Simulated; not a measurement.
# InGa₃N₄: crystal structure

InGa₃N₄ (space group Pm, No. 6), a = 5.274 Å, b = 3.228 Å, c = 5.631 Å and β = 90.1°. The picture shows the structure after relaxing cell and atoms with LDA.

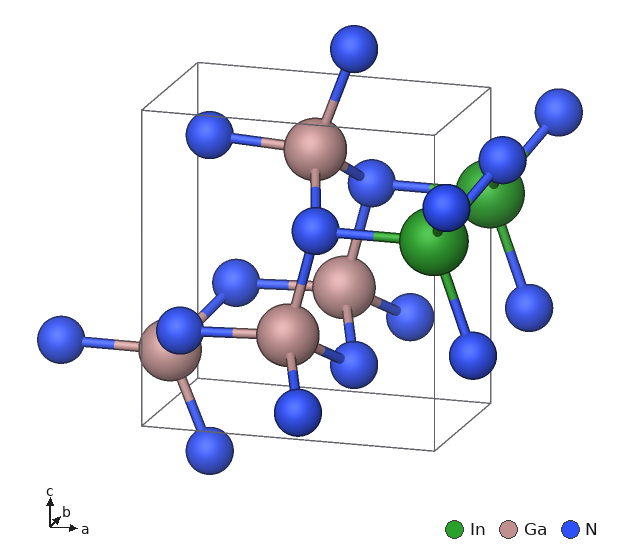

Thin lines mark the conventional cell. Atoms beyond the cell are drawn where they complete the neighbours of those inside.

**By how many N atoms is In surrounded, and in which shape?** Four N, at the corners of a tetrahedron, 2.08–2.13 Å away.

**How many N atoms surround each Ga, and how are they arranged?** Four N, at the corners of a tetrahedron, 1.89–1.97 Å away.

This arrangement was built for the calculation; it isn't taken from a measured crystal.

Measured cost: 18 s on 4 threads of Arm Neoverse V2, shared host (cell relaxation, LDA, InGa3N4, 8 atoms, k-mesh 8×5×5, cutoff 420 eV).
